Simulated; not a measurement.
SnO (slab)

The calculation's input:

```
crystal:
  lattice:
    - [4.7229721006, 0.0, 0.0]
    - [0.0, 4.7229721006, 0.0]
    - [0.0, 0.0, 18.9549999963]
  atoms:
    - { symbol: Sn, position: [0.0, 0.0, 0.2565945661] }
    - { symbol: Sn, position: [0.5, 0.5, 0.2565945661] }
    - { symbol: O, position: [0.0, 0.5, 0.2757847533] }
    - { symbol: O, position: [0.5, 0.0, 0.2374043788] }
    - { symbol: Sn, position: [0.6, 0.7, 0.4506067] }
    - { symbol: Sn, position: [0.1, 0.2, 0.4506067] }
    - { symbol: O, position: [0.6, 0.2, 0.4697968873] }
    - { symbol: O, position: [0.1, 0.7, 0.4314165128] }
basis:
  ecutwfc: 420
kpoints:
  mp_grid: { grid: [7, 7, 1] }
hamiltonian:
  xc: pbe
  pseudopotentials: { kind: paw, paw: { folder: soft_1 } }
  dispersion: d3bj
scf:
  occupations: { method: gaussian, width: 0.05 }
output:
  forces: true
  eigenvalues: true
  write_density: true
  write_potential: true
  elf: true
  volumetric_format: npy
efield:
  axis: 3
  dipole_correction: true
  ramp_width: 0.04
```

Launched as:

```sh
dft run input.yaml --threads 1 --pin off --max-ram 3072MiB --backend cpu --events-out ev --progress --plain --runs-dir out
```

A point of a scan over the structure, not its minimum; not relaxed (largest force 0.6 eV/Å); PAW files of the earlier set (soft_1).

Method: DFT PBE+D3(BJ), scalar-relativistic, plane waves, PAW.

Q: What can the converged valence pseudo-density and electron localisation function tell about the bonding?

A: Sn–O (2.39 Å): the density is about 0.36 e/Å³ at the midpoint; the ELF is about 0.20 at the midpoint; no localised pair shows between them.

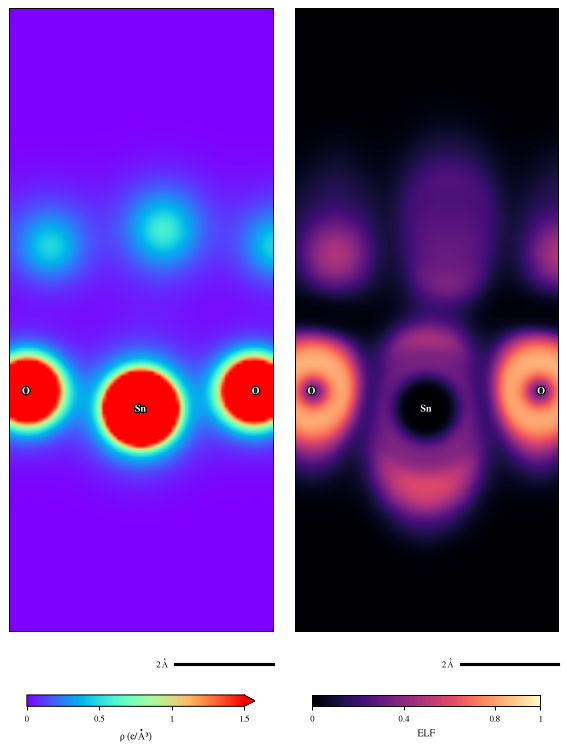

Computed valence pseudo-density and electron localisation function on the (010) plane of the calculation cell, a cut from vacuum to vacuum, in this order. Atoms just off the plane (Sn, 0.9 Å away and O, 0.9 Å away) can leave unmarked features too.

Core electrons are frozen (PAW), and the valence fields are smoothed inside the atomic spheres.

Timing: the PBE+D3(BJ) single point behind this (8 atoms in its input) took 75 s of wall time on one thread of Arm Neoverse V1, with a peak memory of 0.67 GiB. The host was shared, and the program was a development build.
